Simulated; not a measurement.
**CH5AlF2S: density, localisation and related maps**

```xyz
10

Al   -0.2554   -0.8339   -0.4415
S     2.1526    0.0063   -0.3443
F    -0.3596   -0.5679   -2.0820
F     0.0591   -2.4014    0.0006
H     1.9482    1.0574    0.4680
C    -1.2267    0.3239    0.7758
H     1.9950    0.7451   -1.4566
H    -2.2844    0.0448    0.8134
H    -0.8441    0.2528    1.7982
H    -1.1845    1.3728    0.4684
```

The product side of a reaction path; geometry: PBE0-D4/def2-TZVP.

Method: RKS PBE0-D4/def2-TZVPP.

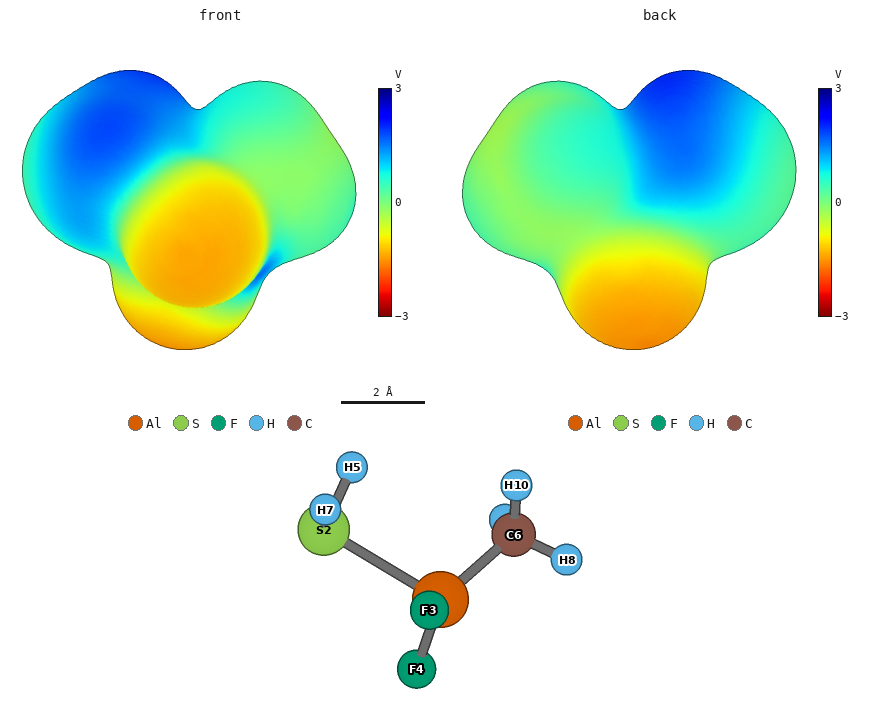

Figure 1. The molecular electrostatic potential painted on the density surface at 0.001 e/bohr³, seen from the front and from behind; the colour scale runs from red (negative) to blue (positive). The bare structure is drawn below in the same view.

Q: Which sites attract a positive test charge, and which a negative one?

A: A positive charge is drawn to the negative regions and a negative charge to the positive ones. The most negative region (about −1.5 V, or −35 kcal/mol for a unit charge) lies over F4, the most positive (about +2.0 V, or +46 kcal/mol for a unit charge) over H5.

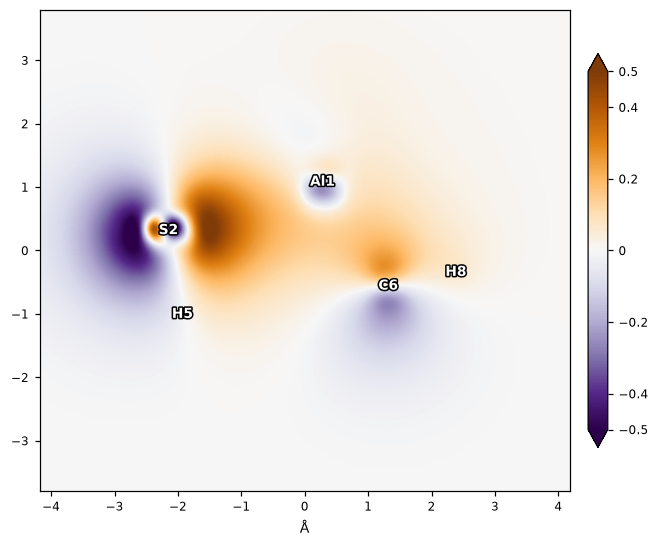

Figure 2. The HOMO−1 on the plane of atoms S2, Al1 and C6 (values in Å⁻³ᐟ²; the overall sign is arbitrary).

Q: Where does this orbital lie, and at what energy?

A: It lies mainly on S2 (about 55 %), F3 (about 15 %), F4 (about 10 %) and C6 (about 5 %); largely a combination of lone pairs on S2, F3 and F4. Its energy is −9.76 eV.

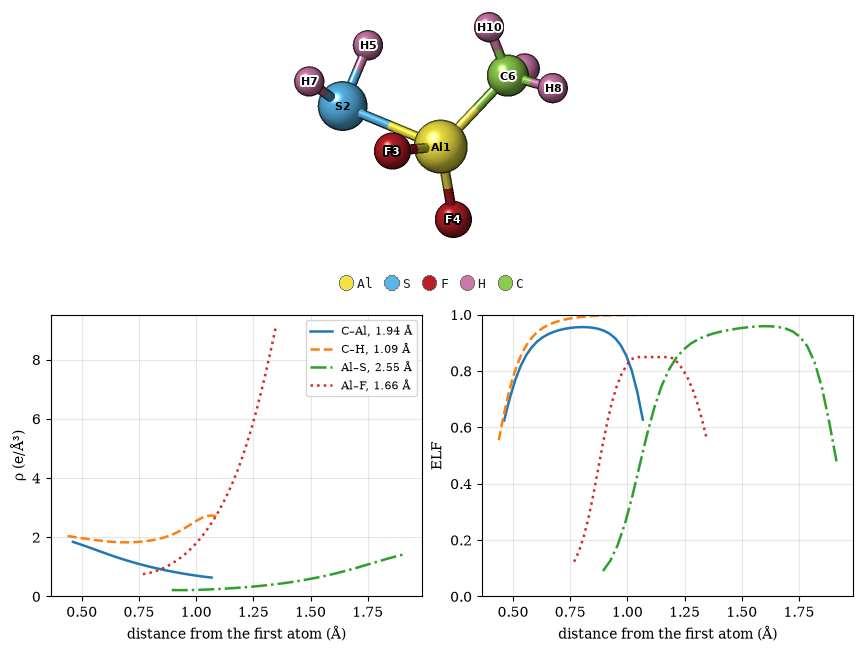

Figure 3. Total electron density and electron localisation function along straight lines between neighbouring atoms. The curves leave out the atomic cores. The structure is drawn too.

Q: Compare the contacts.

A: C–Al (1.94 Å): ρ is about 0.74 e/Å³ halfway; the ELF peaks at about 0.95 between the atoms, as expected for a polar covalent bond.
C–H (1.09 Å): ρ is about 1.9 e/Å³ halfway; the ELF climbs to about 1 towards the hydrogen, as it does in any bond to H; a covalent bond by its length.
Al–S (2.55 Å): ρ is about 0.35 e/Å³ halfway, with its minimum of 0.21 e/Å³ about 0.9 Å from Al; the ELF peaks at about 0.95 in the valence shell of S, 1.0 Å from its nucleus, and is about 0.90 at the midpoint.
Al–F (1.66 Å): the density is about 0.87 e/Å³ at the midpoint; the ELF peaks at about 0.85 in the valence shell of F, 0.6 Å from its nucleus, and is about 0.30 at the midpoint.

The PBE0-D4/def2-TZVPP run behind this (10 atoms in its input) needed 3 s on 4 threads of Arm Neoverse V1. Command: `dft run in.yaml --threads 4 --pin off --events-out ev --progress --plain --max-ram 9574MiB`. The host was shared, and the program was a development build.
